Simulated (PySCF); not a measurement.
## Electronic structure of C$_{2}$H$_{10}$OS$_{2}$Si$_{2}$ (SMILES COCS[SiH2]S[SiH3]) in real space

```yaml
atoms:
  - { symbol: C, position_ang: [-2.5507, 0.5327, 0.9530] }
  - { symbol: O, position_ang: [-2.1926, -0.5829, 0.1656] }
  - { symbol: C, position_ang: [-1.7294, -0.2562, -1.0945] }
  - { symbol: S, position_ang: [-0.0051, 0.3624, -1.0560] }
  - { symbol: Si, position_ang: [0.6190, -1.0565, 0.4355] }
  - { symbol: S, position_ang: [2.7469, -1.2315, 0.4820] }
  - { symbol: Si, position_ang: [3.5732, 0.6039, -0.3015] }
  - { symbol: H, position_ang: [-2.8375, 0.1426, 1.9266] }
  - { symbol: H, position_ang: [-1.7090, 1.2236, 1.0648] }
  - { symbol: H, position_ang: [-3.3938, 1.0674, 0.5038] }
  - { symbol: H, position_ang: [-2.3294, 0.5190, -1.5822] }
  - { symbol: H, position_ang: [-1.7381, -1.1691, -1.6905] }
  - { symbol: H, position_ang: [0.1212, -2.3644, 0.0562] }
  - { symbol: H, position_ang: [0.1796, -0.5834, 1.7402] }
  - { symbol: H, position_ang: [3.0640, 0.7924, -1.6499] }
  - { symbol: H, position_ang: [4.9968, 0.3215, -0.2498] }
  - { symbol: H, position_ang: [3.1778, 1.6903, 0.5856] }
```

Geometry: GFN2-xTB.

Computed with PBE0/pcSseg-1, SCF density, gas phase, non-relativistic in PySCF 2.14.0.

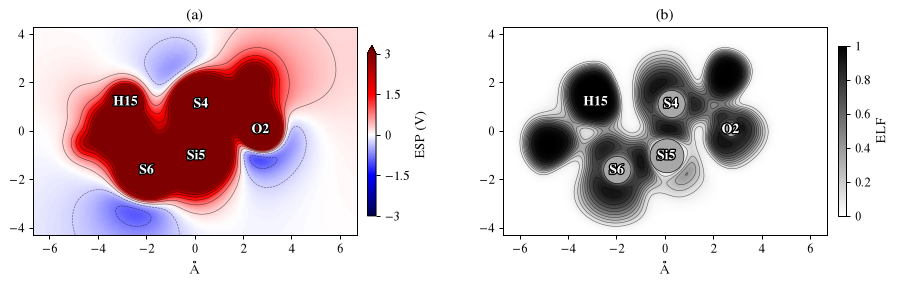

Figure 1. (a) electrostatic potential; (b) electron localisation function on the plane of atoms S4, Si5 and S6. Grey discs cover the atomic cores in the ELF map.

What does the map show?

Answer.
- Atoms in the plane: O, S, Si and H.
- Si–S (2.14 Å): the ELF peaks at about 0.90 between the atoms, as expected for a covalent bond.
- The ELF also peaks beside S6, O2 and S4, away from the bonds: lone-pair regions.
- In this plane, outside the dense part of the molecule, the potential is most negative (−1.0 V) near O2.

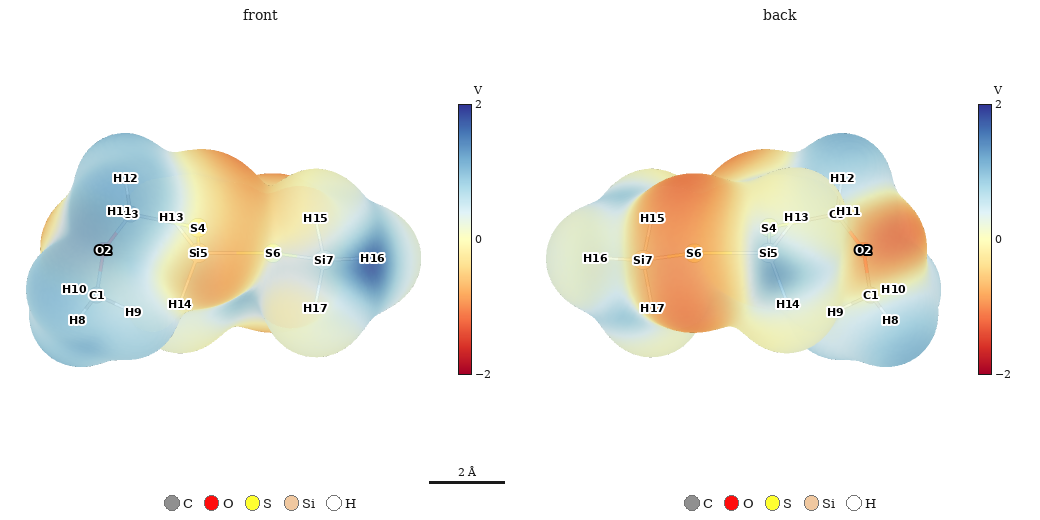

Figure 2. The molecular electrostatic potential painted on the density surface at 0.002 e/bohr³, seen from the front and from behind; red is negative and blue positive.

Where is the surface potential most negative and most positive?

Answer. The most negative region (about −1.1 V, or −25 kcal/mol for a unit charge) lies over O2 and S6, the most positive (about +1.5 V, or +35 kcal/mol for a unit charge) over Si7.

How polar is the molecule by this calculation?

Answer. Its dipole moment is 2.78 D.

The PBE0/pcSseg-1 NMR shielding run behind this (17 atoms in its input) needed 80 s of wall time on one thread of Arm Neoverse N1, with a peak memory of 0.89 GiB. The host was shared with other jobs.
